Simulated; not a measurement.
# ScBr₃ monolayer: electron bands in an electric field

ScBr₃ monolayer, a = 6.665 Å in the plane. Calculated with the PBE functional (a plane-wave cutoff of 420 eV and 6 × 6 × 1 k-points). The field stands at right angles to the layer. Each panel has its zero at its own valence-band top.

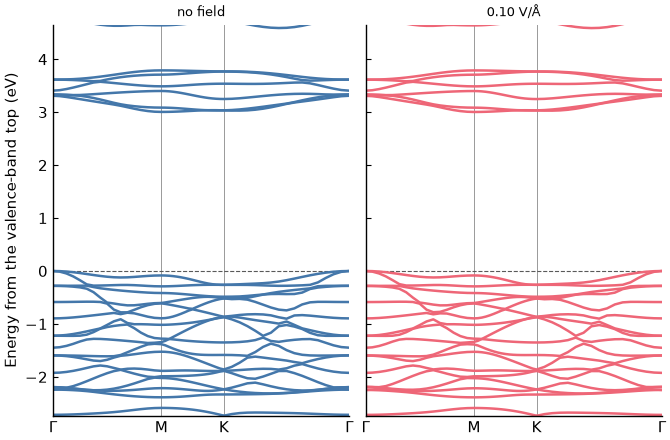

```
   field  gap on the path (eV)  smallest vertical gap (eV)  valence top  conduction bottom
no field                  3.00                        3.09            Γ                  M
0.10 V/Å                  3.00                        3.09            Γ                  M
```

The gap on this path changes by less than 0.01 eV. PBE as a rule gives too small a gap, so the measured one is probably larger. Spin–orbit coupling isn't included.

Wall times of the underlying runs (PBE-D3(BJ), ScBr3, 8 atoms, k-mesh 6×6×1, cutoff 420 eV), all on 4 threads of AMD EPYC 7R43 (Zen 3), shared host:

| run | wall time |
| --- | --- |
| SCF, bands and DOS | 14 s |
| SCF and bands | 14 s |
